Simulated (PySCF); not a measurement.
# C$_{7}$H$_{11}$ClF$_{2}$O: what the fields show

```tsv
atom	x (Å)	y (Å)	z (Å)
C	-2.0586	0.6487	0.3534
C	-0.7220	-0.0139	-0.0043
C	-0.5474	-1.2582	0.8691
C	-0.7365	-0.4146	-1.4800
C	0.3772	1.0284	0.2839
C	1.7862	0.7688	-0.2491
F	1.8457	0.8990	-1.5976
F	2.6047	1.7553	0.2284
C	2.4089	-0.5809	0.1288
O	2.6414	-1.4764	-0.6080
Cl	2.7883	-0.6431	1.8305
H	-2.8749	-0.0535	0.2072
H	-2.2411	1.5172	-0.2748
H	-2.0645	0.9667	1.3935
H	-1.4099	-1.9101	0.7541
H	-0.4632	-0.9879	1.9194
H	0.3328	-1.8265	0.5842
H	0.1612	-0.9649	-1.7495
H	-1.5950	-1.0515	-1.6793
H	-0.8049	0.4620	-2.1195
H	0.0844	1.9869	-0.1538
H	0.4768	1.1678	1.3623
```

Geometry: GFN2-xTB.

Method: PBE0/pcSseg-1, SCF density, gas phase, non-relativistic (PySCF).

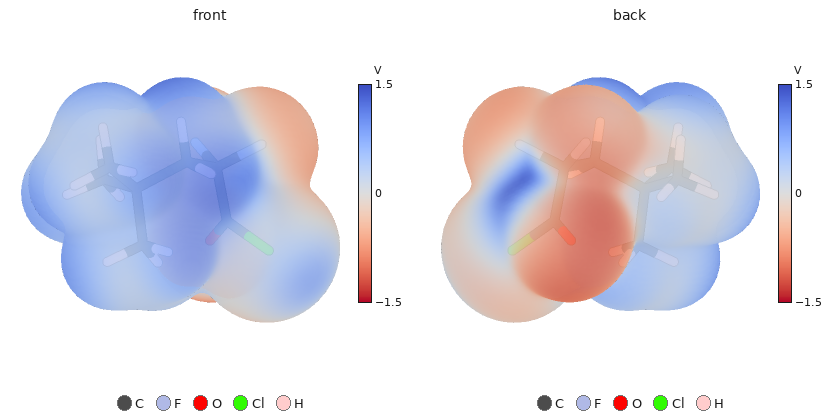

Figure 1. The molecular electrostatic potential painted on the density surface at 0.002 e/bohr³, seen from the front and from behind; the colour scale runs from red (negative) to blue (positive).

Question: Describe the electrostatic potential map.

Answer: The most negative region (about −1.0 V) lies over O10, the most positive (about +1.1 V) over C6, C9, H21 and H22. Cl11 shows a σ-hole: about +0.7 V at the tip opposite its bond, against about 0.0 V on its flanks. O10 is a likely acceptor of a hydrogen bond.

Question: What dipole moment does the calculation give?

Answer: Its dipole moment is 2.97 D.

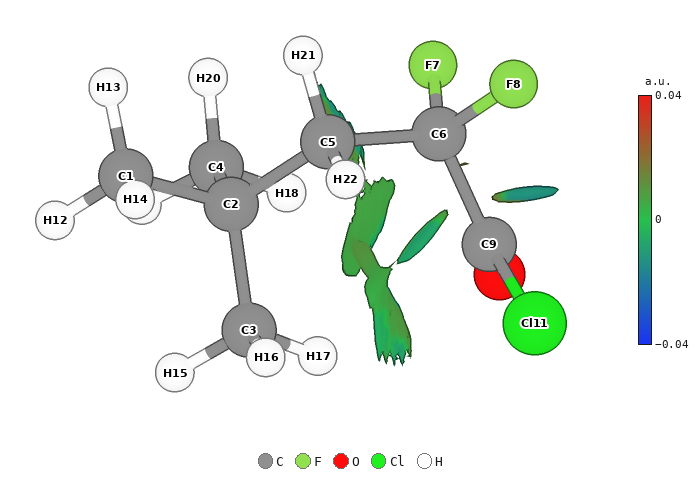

Figure 2. Non-covalent interaction (NCI) plot: the surface where the reduced density gradient is 0.5, for densities under 0.05 a.u., coloured by sign(λ₂)ρ; seen across its widest extent.

Question: What holds or crowds the atoms apart from the covalent bonds?

Answer: Between H17 on one side and C9 on the other: a weak contact, attractive (blue-green) on one side and crowded (olive to red) on the other; between F8 and C6 on one side and Cl11 and C9 on the other: a weak contact, attractive (blue-green) on one side and crowded (olive to red) on the other; near H22, C5 and Cl11: mostly steric crowding (olive to red).

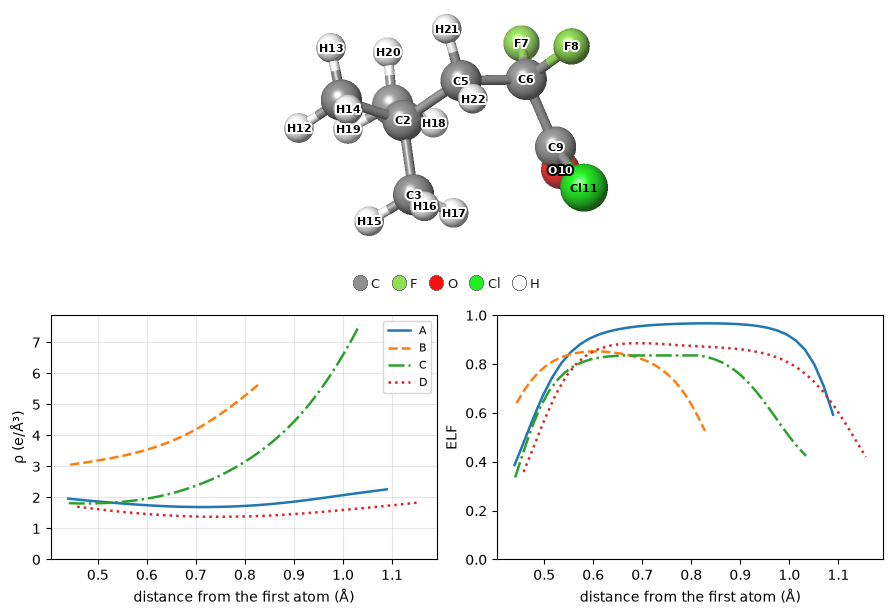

Figure 3. Electron density and electron localisation function along straight lines between neighbouring atoms. The curves leave out the atomic cores. The structure is drawn too.

Question: Which curve belongs to which contact (C–C, C–Cl, C–F and C–O)? The first atom named is at distance zero.

Answer: Curve A: C–C (1.53 Å): the density is about 1.7 e/Å³ at the midpoint; the ELF peaks at about 0.95 between the atoms, as expected for a shared electron pair. Curve B: C–O (1.18 Å): ρ is about 3.5 e/Å³ halfway; the ELF peaks at about 0.85 between the atoms; a multiple bond. Curve C: C–F (1.36 Å): ρ at the midpoint is about 2.3 e/Å³, with its minimum of 1.8 e/Å³ about 0.5 Å from C; the ELF peaks at about 0.85 between the atoms: a polar covalent bond. Curve D: C–Cl (1.74 Å): ρ is about 1.4 e/Å³ halfway; the ELF peaks at about 0.90 between the atoms, as expected for a shared electron pair.

Time and hardware: the PBE0/pcSseg-1 NMR shielding run behind this (22 atoms in its input) took 63 s (wall time) on one thread of Intel Xeon 6975P-C, with a peak memory of 1.1 GiB. The host was shared with other jobs, which can slow a run.
